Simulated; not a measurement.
# linear Co chain under tension and compression, part 2 of 3

Aim: how do moment and conductance of the linear Co chain follow its length?

DFT PBE, plane waves, PAW; relaxation of a chain's period (the session's first sound run).

So far, absolute moment (μB): step 2 (relaxation of atoms and period) 2.27.

## 3. At a set period, period over the relaxed period 0.88, k-mesh 1×1×41

This step: DFT PBE, plane waves, PAW; channels and complex bands of a perfect chain.

The period is set to 0.88 times the relaxed one: shorter bonds widen the bands.

The cell differs from the one that the last finished run ended in (c 2.224 → 1.957 Å).

input.yaml reads:

```yaml
crystal:
  lattice:
    - [7.5, 0.0, 0.0]
    - [0.0, 7.5, 0.0]
    - [0.0, 0.0, 1.9570488673]
  atoms:
    - { symbol: Co, position: [0.5, 0.5, 0.0], spin: 2.06 }
magnetization:
  spin_polarized: true
kpoints:
  mp_grid: { grid: [1, 1, 41] }
scf:
  occupations: { method: fermi_dirac, width: 0.05 }
hamiltonian:
  xc: pbe
output:
  transmission:
    e_range: [-2, 2]
    de: 0.035
    kmesh: [1, 1]
    reduced_basis: true
    leads: [[0, 0]]
  stress: true
```

Started as:

```sh
dft run input.yaml --threads 4 --pin off --max-ram 8192MiB --backend cpu --events-out ev --progress --plain --runs-dir out
```

Numbers of over 12 decimals in the logs are rounded to 6 here.

The program printed:

```text
[...]
Crystal: 1 atoms, lattice volume = 110.084 Å³
Basis set: ecut = 420 eV, 2119 PW (Γ)
Bands: 14, of which v1, the nominal top of the filled ones, is band 9 counted from 1 (8 counted from 0)
Symmetry: 16 space group operations
[...]
k-points: 21 of 41
[...]
Starting moments: Σ|m| = 2.06 μB on 1 of 1 site
[...]
SCF iter   1: F=—  HF=-5121.131955 eV  |F-HF|=—  |Δ(HF+E_count)|=         —  Δρ=2.81e-2 (↑2.81e-2 ↓1.23e-2)  dr2=1.18e0  dr2_m=2.63e-1  M=2.237 μB ∫|m|=2.244 μB  β_m=0.30  ethr=3.10e-3  ⟨swp⟩=5.3  Hψ=3424  notcnv=0
[...]
SCF iter   9: F=-5122.735005 eV  HF=-5122.735005 eV  |F-HF|=4.32e-10  |Δ(HF+E_count)|=   1.66e-8  Δρ=1.23e-6 (↑6.54e-7 ↓1.23e-6)  dr2=1.52e-9  dr2_m=4.73e-10  M=2.107 μB ∫|m|=2.124 μB  ethr=3.20e-10  ⟨swp⟩=4.9  Hψ=2677  notcnv=0
SCF 1 converged in 9 iterations: F = -5122.735005 eV  dr2 = 1.52e-9
[...]
transmission: 6 of 36 steps passed
transmission: 9 of 36 steps passed
[...]
transmission: 36 of 36 steps passed
SCF converged after 9 iterations
Magnetization: 2.1074 μB (9.5537 up, 7.4463 down)
Absolute magnetization: 2.1238 μB (∫|ρ↑−ρ↓|, with the PAW one-centre terms)
[...]
Per-site moments (μB) at R_I (Å): [(1.882532, 0.807283)]
Free energy (F): -5122.735005 eV
[...]
Internal energy: -5122.718759 eV  (E = F + TS)
E sigma→0 (E₀):  -5122.726882 eV
Entropy (-TS):   -0.016246 eV (-16.246 meV/atom)
Fermi energy:    -2.339900 eV
[...]
--- Stress (GPa, compression-positive) ---
       -0.130774       0.000000       0.000000
        0.000000      -0.130774       0.000000
        0.000000       0.000000       8.140154
  P = ⅓ Tr σ = 2.6262 GPa (26.262 kbar)
--- Band table (eV; the first three rows and the last of 42) ---
  k-point 0 ↑: bands = [... 5 lower, -4.9675, -4.9655, -4.9086, -2.4699, -2.4699, -0.4773, -0.4773, 1.8358, ... 1 higher]
  k-point 1 ↑: bands = [... 5 lower, -4.9617, -4.9597, -4.8909, -2.5250, -2.5250, -0.4212, -0.4212, 1.8585, ... 1 higher]
  k-point 2 ↑: bands = [... 5 lower, -4.9443, -4.9424, -4.8379, -2.6756, -2.6756, -0.2666, -0.2666, 1.9265, ... 1 higher]
  k-point 20 ↓: bands = [... 5 lower, -4.9936, -1.7506, -1.7502, -0.5264, 3.5331, 8.4887, 9.6445, 9.6445, ... 1 higher]
--- Transmission ---
  basis      : 497 plane waves across, 3 finite elements along
  points     : 1, standing for a mesh of 1 x 1
  filling    : by the input's occupations and mesh, since the crystals that have channels conduct as metals do. If one of these is a semiconductor, that mesh has misplaced its level
  energies   : 115 from -2.000000 to 1.990000 eV about the Fermi level, 0.035000 eV apart; the leads are filled to 0.000000 eV, and channels, transmission and decay are at -0.005000 eV
  crystal 0  : Co1, at the sites [0, 0], period 1.9570 Å: whole cells are its period
    offset         : up to 0.0000 Å between an atom of the period and one for which it stands
    filled         : 0.8 meV under the level at which it is neutral
    channels       : 1.000000e0 up, 6.000000e0 down
    conductance    : 4.8300e14 S/m² at 300 K; may be off by some 0.0 % by where its bands' edges are placed, 0.0 % from the distance to neutral
```

Wall time 20 s (4 threads of Arm Neoverse V1, shared host); peak memory 0.46 GiB; 69 s of CPU time.

This step gave:

```
energy at zero smearing                                   : -5122.7269 eV
total moment                                              : 2.107 μB
absolute moment                                           : 2.124 μB
channels at the energy nearest the Fermi level, spin up   : 1
channels at the energy nearest the Fermi level, spin down : 6
conductance of the lead as this run defines it            : 3.507 G₀
band gap                                                  : 0 eV
```

Open channels of the lead against energy, zero at the Fermi level:

```
energy (eV)  spin up  spin down
     -2.000        6          3
     -1.510        4          4
     -0.985        4          4
     -0.495        4          6
     -0.005        1          6
      0.485        1          6
      1.010        1          4
      1.500        1          4
```

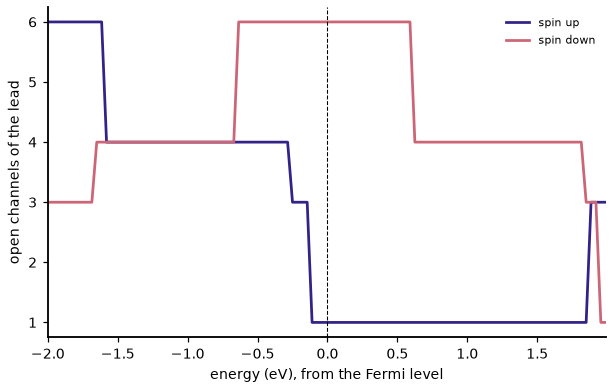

Open channels of the lead, plotted against energy.

Site moment by atom:

```
atom  site moment (μB)
 Co1              1.88
```

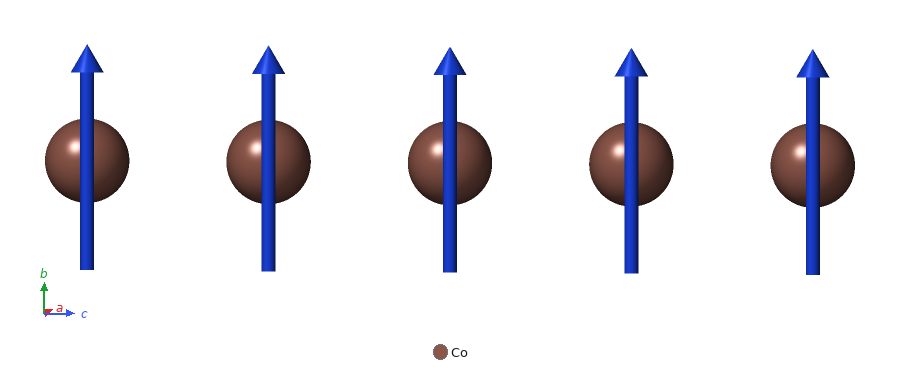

Site moment as arrows, the longest 1.88 μB. Up and down stand for the sign. Arrows give size and sign along the axis of quantisation, drawn up and down the page. 1×1×4 cells are drawn. Some periodic images of atoms are drawn too.

At the computed energy nearest the Fermi level there are 1 spin-up and 6 spin-down channels, and the thermal average gives 3.51 G₀.

## 4. At a set period, period over the relaxed period 0.92, k-mesh 1×1×40

The period is set to 0.92 times the relaxed one: shorter bonds widen the bands.

The cell differs from the one that the last finished run ended in (c 1.957 → 2.046 Å).

Changes to input.yaml since step 3:

```diff
@@ -4,3 +4,3 @@
     - [0.0, 7.5, 0.0]
-    - [0.0, 0.0, 1.9570488673]
+    - [0.0, 0.0, 2.046005634]
   atoms:
@@ -10,3 +10,3 @@
 kpoints:
-  mp_grid: { grid: [1, 1, 41] }
+  mp_grid: { grid: [1, 1, 40] }
 scf:
```

The program printed:

```text
[...]
Crystal: 1 atoms, lattice volume = 115.088 Å³
Basis set: ecut = 420 eV, 2247 PW (Γ)
Bands: 14, of which v1, the nominal top of the filled ones, is band 9 counted from 1 (8 counted from 0)
Symmetry: 16 space group operations
[...]
k-points: 21 of 40
[...]
Starting moments: Σ|m| = 2.06 μB on 1 of 1 site
[...]
--- Transmission ---
  basis      : 497 plane waves across, 3 finite elements along
  points     : 1, standing for a mesh of 1 x 1
[...]
crystal 0  : Co1, at the sites [0, 0], period 2.0460 Å: whole cells are its period
[...]
filled         : 3.3 meV over the level at which it is neutral
    channels       : 1.000000e0 up, 6.000000e0 down
[...]
[key lines of the parts left out:]
SCF converged after 10 iterations
Magnetization: 2.1504 μB (9.5752 up, 7.4248 down)
Free energy (F): -5122.916725 eV
Fermi energy:    -2.371937 eV
P = ⅓ Tr σ = 1.1347 GPa (11.347 kbar)
```

Wall time 18 s (4 threads); peak memory 0.46 GiB.

At the computed energy nearest the Fermi level there are 1 spin-up and 6 spin-down channels, and the thermal average gives 3.50 G₀.

## 5. The chain at a fixed length, period over the relaxed period 0.96, k-mesh 1×1×38

The period is set to 0.96 times the relaxed one: shorter bonds widen the bands.

The cell differs from the one that the last finished run ended in (c 2.046 → 2.135 Å).

Changes to input.yaml since step 4:

```diff
@@ -4,3 +4,3 @@
     - [0.0, 7.5, 0.0]
-    - [0.0, 0.0, 2.046005634]
+    - [0.0, 0.0, 2.1349624007]
   atoms:
@@ -10,3 +10,3 @@
 kpoints:
-  mp_grid: { grid: [1, 1, 40] }
+  mp_grid: { grid: [1, 1, 38] }
 scf:
```

The program printed:

```text
[...]
Crystal: 1 atoms, lattice volume = 120.092 Å³
Basis set: ecut = 420 eV, 2351 PW (Γ)
Bands: 14, of which v1, the nominal top of the filled ones, is band 9 counted from 1 (8 counted from 0)
Symmetry: 16 space group operations
[...]
k-points: 20 of 38
[...]
Starting moments: Σ|m| = 2.06 μB on 1 of 1 site
[...]
--- Transmission ---
  basis      : 497 plane waves across, 3 finite elements along
  points     : 1, standing for a mesh of 1 x 1
[...]
crystal 0  : Co1, at the sites [0, 0], period 2.1350 Å: whole cells are its period
[...]
filled         : 1.4 meV over the level at which it is neutral
    channels       : 1.000000e0 up, 4.000000e0 down
[...]
[key lines of the parts left out:]
SCF converged after 2 iterations
Magnetization: 2.2107 μB (9.6054 up, 7.3946 down)
Free energy (F): -5123.006021 eV
Fermi energy:    -2.311366 eV
P = ⅓ Tr σ = 0.6913 GPa (6.913 kbar)
```

Run time: 53 s. Hardware: 4 threads; peak memory 0.51 GiB.

At the computed energy nearest the Fermi level there are 1 spin-up and 4 spin-down channels, and the thermal average gives 2.51 G₀.

For the conductance of the lead as this run defines it, step 3 gave 3.51 G₀; this run, with period over the relaxed period 0.96 and k-mesh 1×1×38, gives 2.51 G₀ (-29 %).

## 6. The chain at a fixed length, period over the relaxed period 1, k-mesh 1×1×36

The period is set to 1.0 times the relaxed one, as the point of reference.

Changes to input.yaml since step 5:

```diff
@@ -4,3 +4,3 @@
     - [0.0, 7.5, 0.0]
-    - [0.0, 0.0, 2.1349624007]
+    - [0.0, 0.0, 2.2239191674]
   atoms:
@@ -10,3 +10,3 @@
 kpoints:
-  mp_grid: { grid: [1, 1, 38] }
+  mp_grid: { grid: [1, 1, 36] }
 scf:
```

The program printed:

```text
[...]
Crystal: 1 atoms, lattice volume = 125.095 Å³
Basis set: ecut = 420 eV, 2463 PW (Γ)
Bands: 14, of which v1, the nominal top of the filled ones, is band 9 counted from 1 (8 counted from 0)
Symmetry: 16 space group operations
[...]
k-points: 19 of 36
[...]
Starting moments: Σ|m| = 2.06 μB on 1 of 1 site
[...]
--- Transmission ---
  basis      : 497 plane waves across, 3 finite elements along
  points     : 1, standing for a mesh of 1 x 1
[...]
crystal 0  : Co1, at the sites [0, 0], period 2.2239 Å: whole cells are its period
[...]
filled         : 1.1 meV under the level at which it is neutral
    channels       : 1.000000e0 up, 4.000000e0 down
[...]
[key lines of the parts left out:]
SCF converged after 15 iterations
Magnetization: 2.2701 μB (9.6350 up, 7.3650 down)
Free energy (F): -5123.039201 eV
Fermi energy:    -2.383517 eV
P = ⅓ Tr σ = -0.0787 GPa (-0.787 kbar)
```

Run time: 30 s. Hardware: 4 threads; peak memory 0.5 GiB.

At the computed energy nearest the Fermi level there are 1 spin-up and 4 spin-down channels, and the thermal average gives 2.50 G₀.

For the conductance of the lead as this run defines it, step 3 gave 3.51 G₀; this run, with period over the relaxed period 1 and k-mesh 1×1×36, gives 2.50 G₀ (-29 %).

## 7. At a set period, period over the relaxed period 1.04, k-mesh 1×1×35

The period is set to 1.04 times the relaxed one: longer bonds narrow the bands.

The cell differs from the one that the last finished run ended in (c 2.224 → 2.313 Å).

Changes to input.yaml since step 6:

```diff
@@ -4,3 +4,3 @@
     - [0.0, 7.5, 0.0]
-    - [0.0, 0.0, 2.2239191674]
+    - [0.0, 0.0, 2.3128759341]
   atoms:
@@ -10,3 +10,3 @@
 kpoints:
-  mp_grid: { grid: [1, 1, 36] }
+  mp_grid: { grid: [1, 1, 35] }
 scf:
```

The program printed:

```text
[...]
Crystal: 1 atoms, lattice volume = 130.099 Å³
Basis set: ecut = 420 eV, 2527 PW (Γ)
Bands: 14, of which v1, the nominal top of the filled ones, is band 9 counted from 1 (8 counted from 0)
Symmetry: 16 space group operations
[...]
k-points: 18 of 35
[...]
Starting moments: Σ|m| = 2.06 μB on 1 of 1 site
[...]
--- Transmission ---
  basis      : 497 plane waves across, 3 finite elements along
  points     : 1, standing for a mesh of 1 x 1
[...]
crystal 0  : Co1, at the sites [0, 0], period 2.3129 Å: whole cells are its period
[...]
filled         : 2.4 meV over the level at which it is neutral
    channels       : 1.000000e0 up, 4.000000e0 down
[...]
[key lines of the parts left out:]
SCF converged after 10 iterations
Magnetization: 2.3025 μB (9.6513 up, 7.3487 down)
Free energy (F): -5123.013739 eV
Fermi energy:    -2.437411 eV
P = ⅓ Tr σ = -0.6197 GPa (-6.197 kbar)
```

Elapsed: 29 s, on 4 threads; peak memory 0.49 GiB; 1.7 min of CPU time.

At the computed energy nearest the Fermi level there are 1 spin-up and 4 spin-down channels, and the thermal average gives 2.50 G₀. The change of length costs 0.026 eV a cell and leaves an absolute moment of 2.32 μB a cell.

For the conductance of the lead as this run defines it, step 3 gave 3.51 G₀; this run, with period over the relaxed period 1.04 and k-mesh 1×1×35, gives 2.50 G₀ (-29 %).

## 8. At a set period, period over the relaxed period 1.08, k-mesh 1×1×34

The period is set to 1.08 times the relaxed one: longer bonds narrow the bands.

The cell differs from the one that the last finished run ended in (c 2.313 → 2.402 Å).

Changes to input.yaml since step 7:

```diff
@@ -4,3 +4,3 @@
     - [0.0, 7.5, 0.0]
-    - [0.0, 0.0, 2.3128759341]
+    - [0.0, 0.0, 2.4018327008]
   atoms:
@@ -10,3 +10,3 @@
 kpoints:
-  mp_grid: { grid: [1, 1, 35] }
+  mp_grid: { grid: [1, 1, 34] }
 scf:
```

The program printed:

```text
[...]
Crystal: 1 atoms, lattice volume = 135.103 Å³
Basis set: ecut = 420 eV, 2625 PW (Γ)
Bands: 14, of which v1, the nominal top of the filled ones, is band 9 counted from 1 (8 counted from 0)
Symmetry: 16 space group operations
[...]
k-points: 18 of 34
[...]
Starting moments: Σ|m| = 2.06 μB on 1 of 1 site
[...]
--- Transmission ---
  basis      : 497 plane waves across, 3 finite elements along
  points     : 1, standing for a mesh of 1 x 1
[...]
crystal 0  : Co1, at the sites [0, 0], period 2.4018 Å: whole cells are its period
[...]
filled         : 1.3 meV over the level at which it is neutral
    channels       : 1.000000e0 up, 4.000000e0 down
[...]
[key lines of the parts left out:]
SCF converged after 10 iterations
Magnetization: 2.3238 μB (9.6619 up, 7.3381 down)
Free energy (F): -5122.947174 eV
Fermi energy:    -2.483731 eV
P = ⅓ Tr σ = -0.9748 GPa (-9.748 kbar)
```

Run time: 30 s. Hardware: 4 threads; peak memory 0.51 GiB; 1.8 min of CPU time.

At the computed energy nearest the Fermi level there are 1 spin-up and 4 spin-down channels, and the thermal average gives 2.50 G₀. The change of length costs 0.093 eV a cell and leaves an absolute moment of 2.35 μB a cell.

Between step 3 and this run (period over the relaxed period 1.08 and k-mesh 1×1×34) the value for the conductance of the lead as this run defines it moves from 3.51 G₀ to 2.50 G₀ (-29 %).

## 9. At a set period, period over the relaxed period 1.13, k-mesh 1×1×32

The period is set to 1.13 times the relaxed one: longer bonds narrow the bands.

The cell differs from the one that the last finished run ended in (c 2.402 → 2.513 Å).

Changes to input.yaml since step 8:

```diff
@@ -4,3 +4,3 @@
     - [0.0, 7.5, 0.0]
-    - [0.0, 0.0, 2.4018327008]
+    - [0.0, 0.0, 2.5130286592]
   atoms:
@@ -10,3 +10,3 @@
 kpoints:
-  mp_grid: { grid: [1, 1, 34] }
+  mp_grid: { grid: [1, 1, 32] }
 scf:
```

The program printed:

```text
[...]
Crystal: 1 atoms, lattice volume = 141.358 Å³
Basis set: ecut = 420 eV, 2769 PW (Γ)
Bands: 14, of which v1, the nominal top of the filled ones, is band 9 counted from 1 (8 counted from 0)
Symmetry: 16 space group operations
[...]
k-points: 17 of 32
[...]
Starting moments: Σ|m| = 2.06 μB on 1 of 1 site
[...]
--- Transmission ---
  basis      : 497 plane waves across, 4 finite elements along
  points     : 1, standing for a mesh of 1 x 1
[...]
crystal 0  : Co1, at the sites [0, 0], period 2.5130 Å: whole cells are its period
[...]
filled         : 19.7 meV under the level at which it is neutral
    channels       : 1.000000e0 up, 2.000000e0 down
[...]
[key lines of the parts left out:]
SCF converged after 2 iterations
Magnetization: 2.3217 μB (9.6608 up, 7.3392 down)
Free energy (F): -5122.830551 eV
Fermi energy:    -2.462881 eV
P = ⅓ Tr σ = -1.1512 GPa (-11.512 kbar)
```

Elapsed: 72 s, on 4 threads; peak memory 0.61 GiB.

At the computed energy nearest the Fermi level there are 1 spin-up and 2 spin-down channels, and the thermal average gives 1.54 G₀. The change of length costs 0.208 eV a cell and leaves an absolute moment of 2.36 μB a cell.

Between step 3 and this run (period over the relaxed period 1.13 and k-mesh 1×1×32) the value for the conductance of the lead as this run defines it moves from 3.51 G₀ to 1.54 G₀ (-56 %).

## 10. At a set period, period over the relaxed period 1.2, k-mesh 1×1×30

The period is set to 1.2 times the relaxed one: longer bonds narrow the bands.

The cell differs from the one that the last finished run ended in (c 2.513 → 2.669 Å).

Changes to input.yaml since step 9:

```diff
@@ -4,3 +4,3 @@
     - [0.0, 7.5, 0.0]
-    - [0.0, 0.0, 2.5130286592]
+    - [0.0, 0.0, 2.6687030009]
   atoms:
@@ -10,3 +10,3 @@
 kpoints:
-  mp_grid: { grid: [1, 1, 32] }
+  mp_grid: { grid: [1, 1, 30] }
 scf:
```

The program printed:

```text
[...]
Crystal: 1 atoms, lattice volume = 150.115 Å³
Basis set: ecut = 420 eV, 3009 PW (Γ)
Bands: 14, of which v1, the nominal top of the filled ones, is band 9 counted from 1 (8 counted from 0)
Symmetry: 16 space group operations
[...]
k-points: 16 of 30
[...]
Starting moments: Σ|m| = 2.06 μB on 1 of 1 site
[...]
--- Transmission ---
  basis      : 497 plane waves across, 4 finite elements along
  points     : 1, standing for a mesh of 1 x 1
[...]
crystal 0  : Co1, at the sites [0, 0], period 2.6687 Å: whole cells are its period
[...]
filled         : 14.7 meV under the level at which it is neutral
    channels       : 1.000000e0 up, 2.000000e0 down
[...]
[key lines of the parts left out:]
SCF converged after 2 iterations
Magnetization: 2.3930 μB (9.6965 up, 7.3035 down)
Free energy (F): -5122.655314 eV
Fermi energy:    -2.602437 eV
P = ⅓ Tr σ = -1.2184 GPa (-12.184 kbar)
```

It took 84 s on 4 threads; peak memory 0.51 GiB; 5.1 min of CPU time.

At the computed energy nearest the Fermi level there are 1 spin-up and 2 spin-down channels, and the thermal average gives 1.50 G₀. The change of length costs 0.382 eV a cell and leaves an absolute moment of 2.42 μB a cell.

Between step 3 and this run (period over the relaxed period 1.2 and k-mesh 1×1×30) the value for the conductance of the lead as this run defines it moves from 3.51 G₀ to 1.50 G₀ (-57 %).

(Part 2 of 3 ends here.)

[Logs are printed without paths, hosts, clocks, repeated set-up lines and the standing remarks that a program may print on its own settings, such as how far it seeks lower states.]

[Hosts, paths, dates, database ids (printed as entryN), source tags and the programs' standing remarks are cut or masked in the printed files.]
